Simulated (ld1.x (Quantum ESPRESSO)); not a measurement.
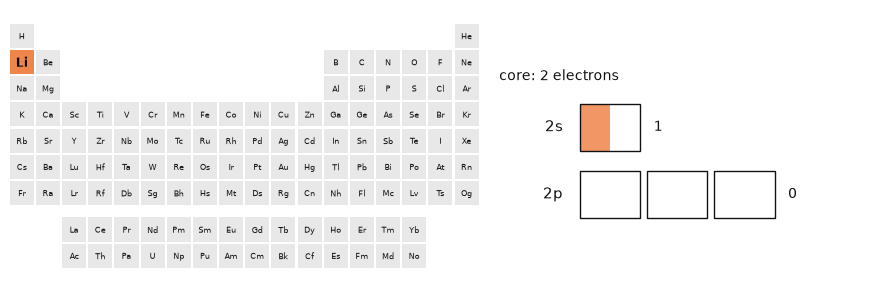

**Figure 1.** Left, the place of lithium in the periodic table; right, the valence shells of the reference configuration: a box for each of the 2l + 1 orbitals, shaded by the share of the shell that is filled, with the electron count at the right.

**Run report: Li, pseudopotential generation**

Lithium (Li, Z = 3), core [He], reference valence 2s1 2p0, valence charge 1. Level asked for: PAW potential, BLYP, scalar-relativistic, made with ld1.x (Quantum ESPRESSO) 7.5.

**Outcome**

| quantity | value |
| --- | --- |
| outcome | ended with an error |
| hardware | 1 CPU thread, shared host |

**Diagnosis**

The generator stopped with the message “new_paw_hamiltonian: negative rho”. In words: the spherical valence density built from the smooth waves and the augmentation charge turned negative at some radius.

**The input**
```
 &input
   title='Li', zed=3., rel=1, dft='BLYP', iswitch=3,
   config='[He] 2s1 2p0',
   nld=2, rlderiv=4.90, eminld=-2.0, emaxld=5.0, deld=0.02
 /
 &inputp
   pseudotype=3, lpaw=.true., tm=.true., lloc=-1, rcloc=4.30,
   nlcc=.true., new_core_ps=.true., rcore=1.70,
   which_augfun='BESSEL', rmatch_augfun=1.55,
   file_pseudopw='Li.UPF', file_wfcaegen='ae.wfc', file_wfcncgen='nc.wfc', file_beta='beta', file_chi='chi', file_wfcusgen='us.wfc'
 /
4
2S  1  0   1.00   0.00  1.65  2.25  0.0
2S  1  0   0.00   1.25  1.65  2.25  0.0
2P  2  1   0.00   0.00  3.40  4.50  0.0
2P  2  1   0.00   4.45  3.40  4.50  0.0
 &test
   configts(1)='2s1 2p0'
 /
```

Run as:
```bash
ld1.x < Li.in > Li.out
```

**Log**
```
     Program LD1 v.7.5
     --------------------------- All-electron run ----------------------------

     Li
     scalar relativistic calculation

     atomic number is  3.00
     dft =BLYP   lsd =0 sic =0 latt =0  beta=0.20 tr2=1.0E-14
     Exchange-correlation= BLYP
                           (   1   3   1   3   0   0   0)
     mesh =1017 r(mesh) =  99.62247 a.u. xmin = -7.00 dx = 0.01250
     1 Ry =  13.60569312 eV, c = 137.03599908

     n l     nl                  e(Ry)          e(Ha)          e(eV)
     1 0     1S 1( 2.00)        -3.8267        -1.9134       -52.0655
     2 0     2S 1( 1.00)        -0.2024        -0.1012        -2.7541
     2 1     2P 1( 0.00)        -0.0724        -0.0362        -0.9852

     final scf error:  8.2E-15 reached in  26 iterations

     Etot =     -14.951976 Ry,      -7.475988 Ha,    -203.431998 eV

     Ekin =      14.869409 Ry,       7.434704 Ha,     202.308611 eV
     Encl =     -34.281838 Ry,     -17.140919 Ha,    -466.428161 eV
     Eh   =       8.088222 Ry,       4.044111 Ha,     110.045863 eV
     Exc  =      -3.627769 Ry,      -1.813884 Ha,     -49.358311 eV

     normalization and overlap integrals

     s(1S/1S) =  1.000000  <r> =   0.5821  <r2> =    0.4665  r(max) =   0.3593
     s(2S/2S) =  1.000000  <r> =   3.8853  <r2> =   18.1353  r(max) =   3.0462
     s(2P/2P) =  1.000000  <r> =   5.1570  <r2> =   33.4417  r(max) =   3.8148

     ------------------------ End of All-electron run ------------------------

     --------------------- Generating PAW atomic setup --------------------

      Generating local potential from pseudized AE potential:
      Matching radius rcloc =   4.3000

      Local pseudo, rcloc= 4.269 Estimated cut-off energy=     3.46 Ry

      Computing core charge for nlcc:

       r > 1.71 : true rho core
      Core charge pseudized with two Bessel functions
      Integrated core pseudo-charge :   0.43
      Wfc-us  2S rcutus= 2.229  Estimated cut-off energy=    24.27 Ry
      Wfc-us  2S rcutus= 2.229  Estimated cut-off energy=    11.03 Ry
      Wfc-us  2P rcutus= 4.488  Estimated cut-off energy=     3.77 Ry
      Wfc-us  2P rcutus= 4.488  Estimated cut-off energy=     5.84 Ry

     Required augmentation: BESSEL   radius:    1.550000
     Suggested rho cutoff for augmentation:  22.65 Ry

 %%%%%%%%%%%%%%%%%%%%%%%%%%%%%%%%%%%%%%%%%%%%%%%%%%%%%%%%%%%%%%%%%%%%%%%%%%%%%%
     Error in routine new_paw_hamiltonian (1):
     negative rho
 %%%%%%%%%%%%%%%%%%%%%%%%%%%%%%%%%%%%%%%%%%%%%%%%%%%%%%%%%%%%%%%%%%%%%%%%%%%%%%

     stopping ...
```

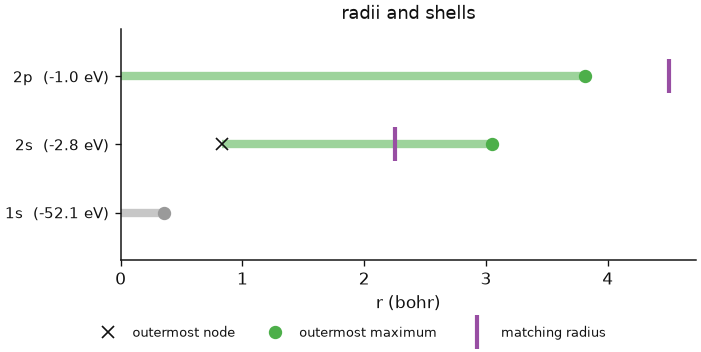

**Figure 2.** Outer shells of the all-electron reference atom: each bar runs from the outermost node (or the nucleus) to the outermost maximum of u(r); the tick is the radius chosen for the pseudo-wave. Shells without a tick have no pseudo-wave of their own. Levels, nodes and maxima are from ld1.x, scalar-relativistic.

- Radii against the shells: 2s: 2.25 bohr, between node and maximum; 2p: 4.50 bohr, outside the maximum.

The calculation behind this lasted 0.08 s of wall time on one thread (processor not recorded).
